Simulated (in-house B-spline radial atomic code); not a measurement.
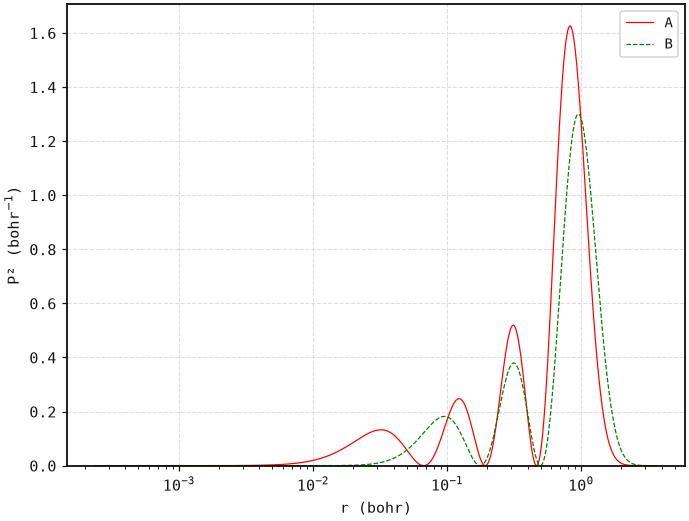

The polonium ion Po¹⁰⁺; electrons: [Xe] 4f14 5d6 (high spin). Theory: scalar-relativistic (spin-free one-electron X2C) LDA (Slater, VWN5), spin-polarised, spherical fractional occupations, Fermi nucleus, basis-set limit (computed with an in-house B-spline radial code). Radial functions and radii carry no picture-change correction.

The plot shows the radial probability densities P² of 5d up and 5p up.

Which curve belongs to which orbital?

A is 5p up; B is 5d up. 5p up: outer maximum at 0.827 bohr, ⟨r⟩ = 0.887 bohr, 3 nodes, eigenvalue −261.3 eV; 5d up: outer maximum at 0.955 bohr, ⟨r⟩ = 1.05 bohr, 2 nodes, eigenvalue −181.5 eV.

Timing: the run behind this took 0.74 s on one thread (processor not recorded).
